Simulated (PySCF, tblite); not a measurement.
# Oxazole (C₃H₃NO): isotopologues and vibrational averages

How do isotopes change the rotational constants and shieldings of Oxazole (C₃H₃NO) (`c1cocn1`)?

Programs: PySCF 2.14.0 with density-fitted response routines of our own, and tblite 0.8.0. All values are computed, except where a source is named. Atoms count from 0 throughout.

## 1. The starting structure

8 atoms, charge 0, multiplicity 1; geometry from: force field or distance geometry start.

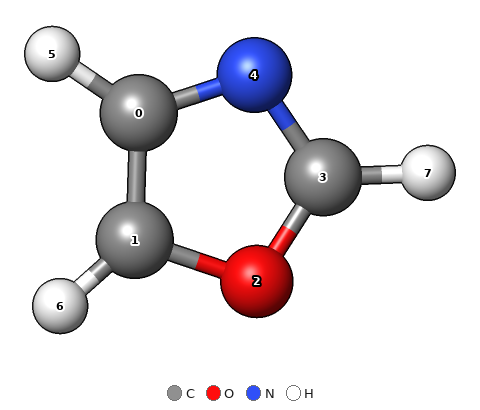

The starting geometry (carbon grey, oxygen red, nitrogen blue, hydrogen white), atoms numbered.

## 2. GFN2-xTB relaxation, lowest of a short conformer search

The job: settings as JSON, then the geometry in Å.

```
{"job": {"xc": "GFN2-xTB", "basis": "xTB", "kind": "relax"}, "charge": 0, "multiplicity": 1}
C     -0.691000     0.718700    -0.001500
C     -0.786600    -0.627000    -0.037800
O      0.501800    -1.124200    -0.000000
C      1.270800    -0.044900    -0.056000
N      0.566600     1.072200     0.017000
H     -1.594100     1.386800     0.001900
H     -1.621700    -1.297600    -0.004400
H      2.390500    -0.046200    -0.017400
```

Started as:

```
$ OMP_NUM_THREADS=1 python ens_run.py task.json out
```

The driver reads the study from task.json and runs its stages one after another.

Output:

```text
step      E/eV     max force
  0    -405.85290    3.430
  1    -406.02894    1.948
  2    -406.07730    0.581
  3    -406.10911    0.509
  4    -406.12127    0.365
  5    -406.12561    0.213
  6    -406.13011    0.268
  7    -406.13446    0.221
  8    -406.13623    0.103
  9    -406.13692    0.081
 10    -406.13732    0.062
 11    -406.13753    0.050
 12    -406.13760    0.022
 13    -406.13762    0.010
 14    -406.13763    0.010
 15    -406.13763    0.007
 16    -406.13764    0.005
 17    -406.13764    0.005
 18    -406.13764    0.004
 19    -406.13764    0.002
```

Gain 0.285 eV; displacement 0.06 Å root mean square.

## 3. Tight optimisation and Hessian

The job: settings as JSON, then the geometry in Å.

```
{"job": {"xc": "B3LYP", "basis": "pcSseg-1", "grid": 2, "temperatures": [100, 350], "kind": "geom"}, "charge": 0, "multiplicity": 1}
C     -0.729883     0.712797    -0.003689
C     -0.775966    -0.645384    -0.013443
O      0.493754    -1.102593    -0.022736
C      1.250111    -0.000613    -0.018218
N      0.578840     1.101484    -0.006945
H     -1.525127     1.428080     0.005337
H     -1.572496    -1.359651    -0.014780
H      2.316996    -0.096470    -0.023787
```

Output:

```text
step   0  E = -6695.3413929 eV  max force = 0.83654
step   1  E = -6695.3803113 eV  max force = 0.20675
step   2  E = -6695.3816005 eV  max force = 0.01893
step   3  E = -6695.3816168 eV  max force = 0.00307
step   4  E = -6695.3816169 eV  max force = 0.00034
step   5  E = -6695.3816169 eV  max force = 0.00034
step   6  E = -6695.3816169 eV  max force = 0.00033
harmonic wavenumbers (cm-1): 628.5 667.3 765.6 838.0 884.7 917.9 930.6 1072.6 1096.6 1125.3 1160.5 1270.8 1359.2 1525.5 1575.1 3249.2 3266.3 3288.6
```

Run time: 3.5 min. Hardware: 1 thread of Intel Xeon 6975P-C, shared host; peak memory 0.54 GiB.

## 4. Displacements along the modes, parent

The job: settings as JSON, then the geometry in Å.

```
{"job": {"xc": "B3LYP", "basis": "pcSseg-1", "grid": 2, "temperatures": [100, 350], "kind": "vib", "mass_numbers": [12, 12, 16, 12, 14, 1, 1, 1]}, "charge": 0, "multiplicity": 1}
C     -0.736858     0.715383    -0.003606
C     -0.789454    -0.636736    -0.013254
O      0.497392    -1.104278    -0.022707
C      1.261641     0.016614    -0.018088
N      0.592805     1.119662    -0.006888
H     -1.548813     1.429561     0.005432
H     -1.574072    -1.377401    -0.014989
H      2.333587    -0.125154    -0.024161
```

Output:

```text
mode    cm-1    km/mol   phi_rrr   E(+)/cm-1  E(-)/cm-1
  1    628.45     7.00       0.0     113.14     113.16
  2    667.31    30.01       0.1     120.23     120.23
  3    765.62    34.62      -0.0     142.30     142.33
  4    838.01    23.57      -0.0     154.24     154.23
  5    884.68     1.54      -0.2     162.01     161.99
  6    917.93    16.97      -8.4     164.93     165.50
  7    930.55    21.08     -51.2     165.71     169.40
  8   1072.62    43.36    -163.9     187.37     199.28
  9   1096.56     5.31    -110.1     193.60     201.50
 10   1125.34    13.29    -312.4     191.80     214.15
 11   1160.49    19.20     -70.5     206.64     211.65
 12   1270.83     0.26       3.1     229.18     229.63
 13   1359.16     3.36       9.7     245.24     244.42
 14   1525.45    26.23    -243.0     266.08     283.58
 15   1575.12    14.57     -51.2     281.97     285.66
 16   3249.18     3.09   -1668.3     529.66     649.39
 17   3266.33     1.48   -1897.7     525.06     661.27
 18   3288.57     0.94    1714.1     657.95     534.91
```

Run time: 3.9 min. Hardware: 1 thread of Intel Xeon 6975P-C, shared host; peak memory 0.53 GiB.

## 5. Displacements along the modes, 2H at atom 6

The job: settings as JSON, then the geometry in Å.

```
{"job": {"xc": "B3LYP", "basis": "pcSseg-1", "grid": 2, "temperatures": [100, 350], "kind": "vib", "mass_numbers": [12, 12, 16, 12, 14, 1, 2, 1]}, "charge": 0, "multiplicity": 1}
C     -0.736858     0.715383    -0.003606
C     -0.789454    -0.636736    -0.013254
O      0.497392    -1.104278    -0.022707
C      1.261641     0.016614    -0.018088
N      0.592805     1.119662    -0.006888
H     -1.548813     1.429561     0.005432
H     -1.574072    -1.377401    -0.014989
H      2.333587    -0.125154    -0.024161
```

Output:

```text
mode    cm-1    km/mol   phi_rrr   E(+)/cm-1  E(-)/cm-1
  1    537.98    15.96       0.0      98.30      98.30
  2    666.87    25.62       0.1     120.18     120.19
  3    675.54    10.26       0.0     121.88     121.91
  4    816.21    13.73     -31.0     146.39     148.77
  5    837.22    17.03       0.0     154.46     154.48
  6    874.88     9.84       0.2     161.18     161.21
  7    909.50    17.89       5.0     163.86     163.54
  8    972.21     0.71      16.5     175.54     174.50
  9   1065.72    31.83    -168.5     186.12     198.29
 10   1118.04     6.71    -275.2     191.70     211.35
 11   1133.08    42.50      82.2     207.15     201.24
 12   1248.14     0.78      -9.9     224.58     225.88
 13   1340.04     1.07      -7.2     241.16     241.60
 14   1491.83    21.65    -293.0     258.37     279.34
 15   1565.69    22.68     238.0     290.80     273.67
 16   2441.92     0.78   -1179.7     400.00     484.73
 17   3252.49     1.91   -1910.1     522.28     659.34
 18   3266.81     1.52    1915.3     662.02     524.55
```

Run time: 3.9 min. Hardware: 1 thread of Intel Xeon 6975P-C, shared host; peak memory 0.53 GiB.

## 6. Displacements along the modes, 13C at atom 1

The job: settings as JSON, then the geometry in Å.

```
{"job": {"xc": "B3LYP", "basis": "pcSseg-1", "grid": 2, "temperatures": [100, 350], "kind": "vib", "mass_numbers": [12, 13, 16, 12, 14, 1, 1, 1]}, "charge": 0, "multiplicity": 1}
C     -0.736858     0.715383    -0.003606
C     -0.789454    -0.636736    -0.013254
O      0.497392    -1.104278    -0.022707
C      1.261641     0.016614    -0.018088
N      0.592805     1.119662    -0.006888
H     -1.548813     1.429561     0.005432
H     -1.574072    -1.377401    -0.014989
H      2.333587    -0.125154    -0.024161
```

Output:

```text
mode    cm-1    km/mol   phi_rrr   E(+)/cm-1  E(-)/cm-1
  1    621.83     5.38       0.0     111.93     111.95
  2    667.28    30.60       0.1     120.23     120.23
  3    759.94    35.75      -0.0     141.67     141.69
  4    837.93    23.01       0.0     154.27     154.29
  5    882.84     2.00      -0.2     161.84     161.82
  6    910.41    22.08       7.7     164.12     163.60
  7    928.11    11.37      61.7     169.36     164.92
  8   1055.53    43.11     219.3     198.29     182.42
  9   1095.56     8.56     135.1     202.27     192.54
 10   1121.98    15.26     303.1     213.19     191.53
 11   1156.86    17.55      89.8     211.70     205.29
 12   1269.77     0.41      -2.7     229.43     228.95
 13   1353.58     3.96      16.4     244.48     243.18
 14   1506.43    17.89     253.6     280.57     262.32
 15   1568.01    22.47    -204.7     275.26     289.99
 16   3248.25     3.39   -1455.5     536.64     641.10
 17   3266.05     1.46    1791.5     657.10     528.49
 18   3278.19     0.71    1539.8     649.08     538.51
```

Wall time 3.7 min (1 thread of Intel Xeon 6975P-C, shared host); peak memory 0.48 GiB.

## 7. Displacements along the modes, 13C at atom 0, 2H at atom 6

The job: settings as JSON, then the geometry in Å.

```
{"job": {"xc": "B3LYP", "basis": "pcSseg-1", "grid": 2, "temperatures": [100, 350], "kind": "vib", "mass_numbers": [13, 12, 16, 12, 14, 1, 2, 1]}, "charge": 0, "multiplicity": 1}
C     -0.736858     0.715383    -0.003606
C     -0.789454    -0.636736    -0.013254
O      0.497392    -1.104278    -0.022707
C      1.261641     0.016614    -0.018088
N      0.592805     1.119662    -0.006888
H     -1.548813     1.429561     0.005432
H     -1.574072    -1.377401    -0.014989
H      2.333587    -0.125154    -0.024161
```

Output:

```text
mode    cm-1    km/mol   phi_rrr   E(+)/cm-1  E(-)/cm-1
  1    535.90    15.23      -0.0      97.86      97.86
  2    664.68    32.35      -0.1     119.76     119.76
  3    673.45     3.43       0.0     121.56     121.53
  4    815.32    12.80     -32.4     146.19     148.67
  5    837.08    18.03       0.0     154.34     154.36
  6    866.50     9.59       0.2     159.74     159.76
  7    900.23    18.71      10.5     162.39     161.67
  8    970.40     0.63      18.8     175.30     174.09
  9   1064.60    30.75    -159.2     186.24     197.74
 10   1103.18     6.37     292.9     209.41     188.45
 11   1130.82    43.10     272.6     213.74     194.18
 12   1243.67     1.00      -5.2     223.94     224.90
 13   1332.71     0.92      -9.7     239.67     240.46
 14   1472.38    16.98    -295.5     254.81     275.96
 15   1558.83    28.05    -330.3     269.24     293.00
 16   2441.50     0.77   -1181.7     399.85     484.73
 17   3241.33     2.01   -1934.0     519.49     658.26
 18   3266.70     1.33    1941.5     663.04     523.70
```

It took 3.9 min on 1 thread of Intel Xeon 6975P-C, shared host; peak memory 0.53 GiB.

## 8. Displacements along the modes, 2H at atom 7

The job: settings as JSON, then the geometry in Å.

```
{"job": {"xc": "B3LYP", "basis": "pcSseg-1", "grid": 2, "temperatures": [100, 350], "kind": "vib", "mass_numbers": [12, 12, 16, 12, 14, 1, 1, 2]}, "charge": 0, "multiplicity": 1}
C     -0.736858     0.715383    -0.003606
C     -0.789454    -0.636736    -0.013254
O      0.497392    -1.104278    -0.022707
C      1.261641     0.016614    -0.018088
N      0.592805     1.119662    -0.006888
H     -1.548813     1.429561     0.005432
H     -1.574072    -1.377401    -0.014989
H      2.333587    -0.125154    -0.024161
```

Output:

```text
mode    cm-1    km/mol   phi_rrr   E(+)/cm-1  E(-)/cm-1
  1    552.81    27.44      -0.0     100.71     100.69
  2    636.33     0.21       0.0     114.58     114.59
  3    736.87    14.63      -0.1     133.00     133.03
  4    774.67    36.02      -0.0     142.52     142.54
  5    853.69    37.10      27.0     154.92     153.13
  6    882.71     4.67      -0.2     162.02     162.00
  7    920.81     3.23      52.7     167.70     163.91
  8    961.31     3.02     -14.8     172.57     173.53
  9   1081.68     3.44    -142.5     189.76     200.01
 10   1111.97    23.02     282.2     210.76     190.30
 11   1142.39    14.51    -112.2     202.16     209.76
 12   1160.24    24.20     -86.2     206.01     212.30
 13   1342.59     3.03     -45.0     240.19     243.77
 14   1502.31    40.81     288.6     281.20     260.32
 15   1565.14     6.84     152.1     287.49     276.57
 16   2427.56     0.57   -1186.6     397.11     482.36
 17   3249.22     3.30   -1667.6     529.70     649.38
 18   3288.26     1.06    1751.7     659.39     533.66
```

It took 4.1 min on 1 thread of Intel Xeon 6975P-C, shared host; peak memory 0.53 GiB.

## 9. Vibrational averages by isotopologue

The job: settings as JSON, then the geometry in Å.

```
{"job": {"xc": "B3LYP", "basis": "pcSseg-1", "grid": 2, "temperatures": [100, 350], "kind": "iso"}, "charge": 0, "multiplicity": 1}
C     -0.736858     0.715383    -0.003606
C     -0.789454    -0.636736    -0.013254
O      0.497392    -1.104278    -0.022707
C      1.261641     0.016614    -0.018088
N      0.592805     1.119662    -0.006888
H     -1.548813     1.429561     0.005432
H     -1.574072    -1.377401    -0.014989
H      2.333587    -0.125154    -0.024161
```

Output:

```text
parent
  Be/MHz 10077.922 9701.86 4943.158
  B0/MHz 9993.803 9630.837 4901.368
  ZPE/cm-1 12811.1
  <sigma>(0 K)/ppm 41.461 29.908 -19.419 18.770 -50.995 23.828 23.460 23.377
2H at atom 6
  Be/MHz 9931.598 8985.728 4717.508
  B0/MHz 9856.981 8916.075 4678.682
  ZPE/cm-1 12107.1
  <sigma>(0 K)/ppm 41.694 30.198 -19.113 18.855 -50.984 23.831 23.541 23.380
13C at atom 1
  Be/MHz 9973.493 9557.822 4880.617
  B0/MHz 9895.221 9484.097 4839.587
  ZPE/cm-1 12764.3
  <sigma>(0 K)/ppm 41.494 29.954 -19.321 18.778 -50.997 23.829 23.463 23.377
13C at atom 0, 2H at atom 6
  Be/MHz 9677.559 8985.557 4659.364
  B0/MHz 9605.442 8916.245 4621.258
  ZPE/cm-1 12059.6
  <sigma>(0 K)/ppm 41.726 30.227 -19.104 18.847 -50.933 23.834 23.542 23.380
2H at atom 7
  Be/MHz 9707.802 9222.223 4729.392
  B0/MHz 9638.416 9146.777 4690.282
  ZPE/cm-1 12095.3
  <sigma>(0 K)/ppm 41.470 29.989 -18.857 19.058 -50.422 23.829 23.463 23.475
```

Rotational constants (MHz) at equilibrium and in the ground state:

```csv
isotopologue,Be,B0,zero-point change (cm⁻¹)
parent,"10077.9, 9701.9, 4943.2","9993.8, 9630.8, 4901.4",0.0
2H at atom 6,"9931.6, 8985.7, 4717.5","9857.0, 8916.1, 4678.7",-704.0
13C at atom 1,"9973.5, 9557.8, 4880.6","9895.2, 9484.1, 4839.6",-46.8
"13C at atom 0, 2H at atom 6","9677.6, 8985.6, 4659.4","9605.4, 8916.2, 4621.3",-751.5
2H at atom 7,"9707.8, 9222.2, 4729.4","9638.4, 9146.8, 4690.3",-715.8
```

Shieldings of the first species (ppm): at equilibrium, the vibrational parts at 0 K, and the averages:

```csv
atom,equilibrium,anharmonic,harmonic,0 K,100 K,350 K
C0,45.34,-1.48,-2.40,41.46,41.45,41.23
C1,34.48,-1.87,-2.70,29.91,29.89,29.67
O2,-5.99,-5.42,-8.00,-19.42,-19.48,-20.07
C3,22.49,-1.80,-1.93,18.77,18.75,18.55
N4,-41.82,-3.65,-5.53,-51.00,-51.03,-51.54
H5,24.27,-0.12,-0.32,23.83,23.83,23.82
H6,23.90,-0.12,-0.32,23.46,23.46,23.45
H7,23.87,-0.14,-0.35,23.38,23.38,23.36
```

Isotope effects on the shieldings at 0 K (ppb; positive means more shielded):

```csv
atom,2H at atom 6,13C at atom 1,"13C at atom 0, 2H at atom 6",2H at atom 7
C0,232,33,264,9
C1,290,46,319,81
O2,306,98,315,562
C3,84,8,77,287
N4,12,-2,62,573
H5,3,2,6,1
H6,81,4,82,3
H7,3,0,3,98
```

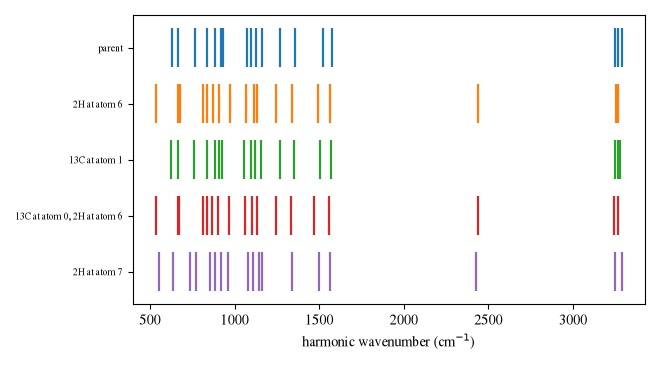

Harmonic wavenumbers of each isotopologue.

## 10. Outcome

| quantity | value |
| --- | --- |
| point group | Cs |
| B0 of the first species | 9993.8, 9630.8, 4901.4 MHz |
| zero-point energy | 12811 cm⁻¹ |
| zero-point change of σ(O2) | -13.42 ppm |

**Reading.** Zero-point motion changes the shielding of O2 most, by -13.42 ppm. The largest secondary isotope effect is 573 ppb on N4, 2 bonds from the change (2H at atom 7).
